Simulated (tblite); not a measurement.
# Run report: C3H8NSi, geometry relaxation (part 1 of 2)

The run: geometry relaxation of C3H8NSi, multiplicity 2. Method and program: GFN2-xTB geometry optimisation, gas phase (tblite 0.8.0).

It belongs to a series of runs on one base structure; here: H removed from sp3 C.

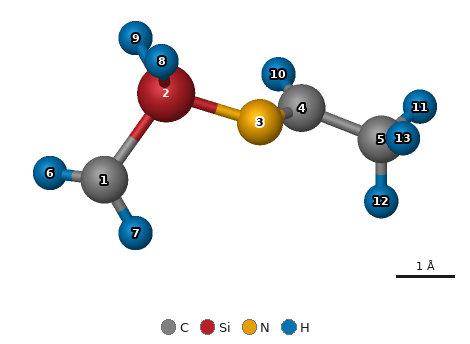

*The starting structure (ball-and-stick view, seen at a tilt; atoms are numbered from 1 in the order of the input).*

Bond lengths as drawn: C–C 1.50 Å, C–H 1.06 to 1.13 Å, C–N 1.28 Å, C–Si 1.86 Å, H–Si 1.44 to 1.50 Å and N–Si 1.73 Å.

### Key numbers

```tsv
quantity	value
outcome	converged
total energy	−409.6922 eV
hardware	1 CPU thread, shared host
peak memory	0.18 GiB
```

### The input
```
{"job": {"kind": "relax", "xc": "GFN2-xTB", "basis": "xTB"}, "charge": 0, "multiplicity": 2}
C      2.545900     0.853500     0.296400
Si     1.491200    -0.671800     0.172200
N     -0.162400    -0.214900     0.430600
C     -1.115000    -0.261900    -0.429200
C     -2.467500     0.188900     0.040800
H      3.351200     0.906100    -0.422200
H      1.956600     1.788500     0.403400
H      1.901600    -1.532100     1.331900
H      1.791300    -1.370400    -1.054300
H     -0.907100    -0.637800    -1.394700
H     -3.276600    -0.258700    -0.550500
H     -2.532300     1.305400     0.029300
H     -2.581100    -0.094500     1.128600
```

The first line tells a small driver script what to run in tblite; the rest is the geometry in Å.

Run as:
```bash
OMP_NUM_THREADS=1 python <driver script> task.json out
```

### The program's output
```
step      E/eV     max force
  0    -409.22234    3.058
  1    -409.37073    2.411
  2    -409.45121    0.861
  3    -409.49522    0.608
  4    -409.56491    0.538
  5    -409.59150    0.392
  6    -409.60670    0.296
  7    -409.61765    0.250
  8    -409.62581    0.287
  9    -409.62997    0.267
 10    -409.63343    0.175
 11    -409.63658    0.211
 12    -409.63941    0.221
 13    -409.64130    0.126
 14    -409.64213    0.078
 15    -409.64272    0.089
 16    -409.64356    0.107
 17    -409.64444    0.109
 18    -409.64515    0.076
 19    -409.64564    0.063
 20    -409.64610    0.072
 21    -409.64675    0.102
 22    -409.64760    0.115
 23    -409.64850    0.092
 24    -409.64938    0.086
 25    -409.65029    0.088
 26    -409.65111    0.084
 27    -409.65177    0.073
 28    -409.65240    0.059
 29    -409.65323    0.092
 30    -409.65435    0.126
 31    -409.65561    0.107
 32    -409.65667    0.087
 33    -409.65762    0.088
 34    -409.65872    0.116
 35    -409.65989    0.130
 36    -409.66089    0.087
 37    -409.66174    0.082
 38    -409.66259    0.098
 39    -409.66349    0.155
 40    -409.66449    0.139
 41    -409.66544    0.078
 42    -409.66608    0.083
 43    -409.66668    0.087
 44    -409.66817    0.142
 45    -409.66977    0.134
 46    -409.67122    0.085
 47    -409.67221    0.113
 48    -409.67279    0.142
 49    -409.67387    0.133
 50    -409.67498    0.107
 51    -409.67603    0.080
 52    -409.67680    0.081
 53    -409.67782    0.077
 54    -409.67909    0.083
 55    -409.68052    0.085
 56    -409.68172    0.079
 57    -409.68162    0.175
 58    -409.68298    0.061
 59    -409.68349    0.054
 60    -409.68399    0.051
 61    -409.68462    0.055
 62    -409.68525    0.077
 63    -409.68609    0.080
 64    -409.68682    0.055
 65    -409.68724    0.045
 66    -409.68751    0.046
 67    -409.68779    0.038
 68    -409.68799    0.081
 69    -409.68825    0.031
 70    -409.68835    0.019
 71    -409.68840    0.020
 72    -409.68852    0.021
 73    -409.68864    0.021
 74    -409.68880    0.026
 75    -409.68896    0.030
 76    -409.68915    0.034
 77    -409.68941    0.038
 78    -409.68982    0.047
 79    -409.69028    0.047
 80    -409.69063    0.037
 81    -409.69083    0.035
 82    -409.69102    0.030
 83    -409.69127    0.037
 84    -409.69155    0.038
 85    -409.69174    0.022
 86    -409.69181    0.015
 87    -409.69183    0.016
 88    -409.69185    0.017
 89    -409.69187    0.016
 90    -409.69190    0.016
 91    -409.69193    0.016
 92    -409.69196    0.017
 93    -409.69198    0.014
 94    -409.69201    0.012
 95    -409.69203    0.013
 96    -409.69206    0.011
 97    -409.69208    0.010
 98    -409.69210    0.013
 99    -409.69211    0.012
100    -409.69213    0.012
101    -409.69215    0.009
```

### Trajectory as extended XYZ (Å, eV, eV/Å), 17 of the 102 frames kept, from step=0 to step=101
```
13
Properties=species:S:1:pos:R:3:forces:R:3 step=0 energy=-409.22234
C     2.5459    0.8535    0.2964   -1.2900   0.5940  -0.8330
Si    1.4912   -0.6718    0.1722    0.4270  -0.0970   1.3920
N    -0.1624   -0.2149    0.4306   -0.6480  -0.1670  -1.1730
C    -1.1150   -0.2619   -0.4292    0.9860   0.5800   2.8360
C    -2.4675    0.1889    0.0408   -0.1270   0.1090   0.6190
H     3.3512    0.9061   -0.4222    0.1690   0.2640   0.3720
H     1.9566    1.7885    0.4034    0.8960  -0.5370   0.1310
H     1.9016   -1.5321    1.3319   -0.3950   0.1580  -0.4080
H     1.7913   -1.3704   -1.0543    0.0190  -0.2940  -0.5280
H    -0.9071   -0.6378   -1.3947   -0.4280  -0.2330  -1.1900
H    -3.2766   -0.2587   -0.5505    0.2570   0.2970   0.1890
H    -2.5323    1.3054    0.0293    0.0190  -0.8840  -0.2390
H    -2.5811   -0.0945    1.1286    0.1130   0.2100  -1.1660
13
Properties=species:S:1:pos:R:3:forces:R:3 step=6 energy=-409.60670
C     2.4412    0.8850    0.1418    0.0520   0.1760  -0.0790
Si    1.5293   -0.7087    0.2084    0.0030   0.1230  -0.0690
N    -0.1169   -0.2355    0.4327   -0.0560  -0.1770  -0.0590
C    -1.0811   -0.2640   -0.3616   -0.2370   0.0580   0.0110
C    -2.4412    0.1782    0.0557   -0.2160   0.1000   0.1760
H     3.3889    0.9503   -0.3572    0.1310   0.0430   0.0290
H     2.0268    1.8278    0.4483   -0.0060  -0.0100   0.0840
H     1.8522   -1.5665    1.3499   -0.0730  -0.0300   0.0160
H     1.7812   -1.3918   -1.0653    0.0540  -0.2060  -0.0730
H    -1.0200   -0.6035   -1.4030    0.1590  -0.0480  -0.0620
H    -3.2413   -0.2390   -0.5481    0.1140  -0.1690  -0.1230
H    -2.5279    1.2602   -0.0130    0.1250   0.1170  -0.0230
H    -2.5957   -0.0922    1.0937   -0.0500   0.0220   0.1710
13
Properties=species:S:1:pos:R:3:forces:R:3 step=13 energy=-409.64130
C     2.4375    0.9086    0.0966    0.0060   0.0320   0.0360
Si    1.5340   -0.6952    0.1775   -0.0220  -0.0170  -0.1230
N    -0.1248   -0.2793    0.4267    0.0200   0.0300   0.0070
C    -1.0994   -0.2731   -0.3540    0.0160   0.0230   0.0510
C    -2.4536    0.1827    0.0744    0.0050  -0.0210   0.0080
H     3.4219    0.9803   -0.3287    0.0290   0.0010   0.0030
H     2.0415    1.8324    0.4793   -0.0150  -0.0270   0.0200
H     1.8161   -1.5526    1.3299    0.0340  -0.0130   0.0760
H     1.7990   -1.4476   -1.0623    0.0400  -0.0240  -0.0100
H    -1.0222   -0.5914   -1.4029   -0.0300   0.0060  -0.0410
H    -3.2178   -0.2646   -0.5531   -0.0870   0.0070   0.0130
H    -2.5113    1.2671   -0.0192   -0.0100  -0.0070  -0.0510
H    -2.6254   -0.0668    1.1181    0.0140   0.0070   0.0110
13
Properties=species:S:1:pos:R:3:forces:R:3 step=19 energy=-409.64564
C     2.4433    0.9072    0.1002   -0.0130  -0.0110  -0.0080
Si    1.5375   -0.6988    0.1565   -0.0100  -0.0050  -0.0010
N    -0.1208   -0.2764    0.4199    0.0050  -0.0120  -0.0610
C    -1.1033   -0.2729   -0.3520   -0.0040  -0.0050  -0.0210
C    -2.4600    0.1791    0.0772    0.0200   0.0160   0.0070
H     3.4314    0.9882   -0.3177   -0.0160   0.0040   0.0240
H     2.0369    1.8222    0.4943    0.0120  -0.0320   0.0040
H     1.8193   -1.5353    1.3306    0.0140   0.0000  -0.0020
H     1.8213   -1.4709   -1.0712   -0.0030   0.0440   0.0450
H    -1.0319   -0.5827   -1.4048   -0.0270  -0.0080  -0.0210
H    -3.2381   -0.2662   -0.5381    0.0260  -0.0330   0.0290
H    -2.5143    1.2615   -0.0381   -0.0190   0.0210  -0.0050
H    -2.6258   -0.0546    1.1254    0.0140   0.0210   0.0100
13
Properties=species:S:1:pos:R:3:forces:R:3 step=25 energy=-409.65029
C     2.4423    0.9002    0.0986    0.0120   0.0120   0.0160
Si    1.5410   -0.7060    0.1413    0.0240   0.0060   0.0750
N    -0.1161   -0.2795    0.3784   -0.0300  -0.0210   0.0340
C    -1.1137   -0.2710   -0.3719   -0.0110  -0.0040  -0.0460
C    -2.4608    0.1862    0.0853   -0.0080  -0.0100  -0.0260
H     3.4398    0.9971   -0.2894    0.0070  -0.0200  -0.0110
H     2.0321    1.7966    0.5238   -0.0200   0.0620   0.0190
H     1.8332   -1.5172    1.3341   -0.0430  -0.0040  -0.0380
H     1.8530   -1.4792   -1.0682    0.0130  -0.0380  -0.0620
H    -1.0704   -0.5795   -1.4287   -0.0090   0.0010   0.0270
H    -3.2458   -0.2922   -0.4960    0.0040  -0.0020   0.0170
H    -2.5324    1.2641   -0.0681   -0.0130  -0.0310   0.0100
H    -2.6065   -0.0192    1.1432    0.0730   0.0480  -0.0140
13
Properties=species:S:1:pos:R:3:forces:R:3 step=32 energy=-409.65667
C     2.4372    0.9035    0.1232   -0.0070  -0.0060   0.0030
Si    1.5459   -0.7106    0.1251   -0.0350   0.0070  -0.0270
N    -0.1187   -0.3039    0.3271   -0.0190   0.0440   0.0510
C    -1.1276   -0.2737   -0.4066    0.0110   0.0120  -0.0160
C    -2.4571    0.1935    0.0874    0.0230   0.0060   0.0370
H     3.4401    0.9984   -0.2518    0.0060   0.0100  -0.0050
H     2.0286    1.7946    0.5646   -0.0070   0.0010  -0.0100
H     1.8164   -1.5135    1.3244   -0.0290  -0.0500   0.0110
H     1.8976   -1.4891   -1.0752    0.0090   0.0240  -0.0100
H    -1.1183   -0.5797   -1.4614    0.0470  -0.0170  -0.0710
H    -3.2623   -0.3378   -0.4170    0.0270   0.0040   0.0820
H    -2.5711    1.2578   -0.1216    0.0320  -0.0210  -0.0660
H    -2.5151    0.0609    1.1638   -0.0580  -0.0140   0.0200
13
Properties=species:S:1:pos:R:3:forces:R:3 step=38 energy=-409.66259
C     2.4294    0.9035    0.1469    0.0110   0.0120  -0.0010
Si    1.5406   -0.7135    0.1159    0.0240   0.0170  -0.0760
N    -0.1240   -0.3074    0.2987    0.0460   0.0040  -0.0200
C    -1.1330   -0.2767   -0.4345    0.0080  -0.0030   0.0880
C    -2.4455    0.1978    0.0953   -0.0490  -0.0120   0.0050
H     3.4340    1.0012   -0.2242    0.0030  -0.0020   0.0000
H     2.0236    1.7979    0.5873   -0.0250  -0.0590  -0.0150
H     1.7767   -1.5369    1.3074   -0.0030  -0.0520   0.0270
H     1.9313   -1.4776   -1.0866   -0.0230   0.0600   0.0370
H    -1.1288   -0.5787   -1.4929   -0.0030   0.0180   0.0300
H    -3.2700   -0.3777   -0.3189    0.0140  -0.0310  -0.0190
H    -2.5867    1.2402   -0.1937   -0.0040  -0.0230   0.0130
H    -2.4521    0.1283    1.1816    0.0030   0.0700  -0.0680
13
Properties=species:S:1:pos:R:3:forces:R:3 step=44 energy=-409.66817
C     2.4317    0.8991    0.1607    0.0100  -0.0380  -0.0020
Si    1.5462   -0.7159    0.1037    0.0010  -0.0480   0.1340
N    -0.1137   -0.2989    0.2848   -0.0240  -0.0140   0.0260
C    -1.1329   -0.2793   -0.4327    0.0020   0.0340  -0.0620
C    -2.4430    0.1976    0.0999    0.0270   0.0330  -0.0240
H     3.4377    1.0086   -0.2025   -0.0010   0.0240   0.0160
H     2.0007    1.7785    0.6014    0.0060   0.0390   0.0110
H     1.7394   -1.5763    1.2878    0.0210   0.0420  -0.0900
H     1.9539   -1.4473   -1.1013    0.0090  -0.0480  -0.0890
H    -1.1373   -0.5704   -1.4967   -0.0050  -0.0200   0.0890
H    -3.2643   -0.4259   -0.2466    0.0370  -0.0090  -0.0060
H    -2.6089    1.2124   -0.2611   -0.0610   0.0040  -0.0330
H    -2.4140    0.2183    1.1849   -0.0220   0.0010   0.0300
13
Properties=species:S:1:pos:R:3:forces:R:3 step=50 energy=-409.67498
C     2.4357    0.8875    0.1816   -0.0240   0.0230   0.0140
Si    1.5506   -0.7278    0.0976   -0.0040   0.0150  -0.0610
N    -0.1060   -0.2958    0.2913    0.0090   0.0290   0.0020
C    -1.1262   -0.2638   -0.4244   -0.0100  -0.0330   0.0350
C    -2.4380    0.2130    0.1015   -0.0530   0.0210   0.0120
H     3.4397    1.0237   -0.1780    0.0020  -0.0320   0.0120
H     1.9841    1.7639    0.6104    0.0080   0.0130   0.0180
H     1.7236   -1.6165    1.2533    0.0600  -0.0260   0.0050
H     1.9658   -1.4258   -1.1338   -0.0390  -0.0090   0.0190
H    -1.1420   -0.5788   -1.4777    0.0270  -0.0040  -0.0310
H    -3.2340   -0.4732   -0.1903    0.0550   0.0460   0.0460
H    -2.6620    1.1886   -0.3350   -0.0050  -0.0600   0.0310
H    -2.3956    0.3055    1.1858   -0.0250   0.0180  -0.1020
```

The GFN2-xTB geometry optimisation behind this (13 atoms in its input) took 0.5 s of wall time on one thread of Arm Neoverse V1. The machine was shared with other jobs.
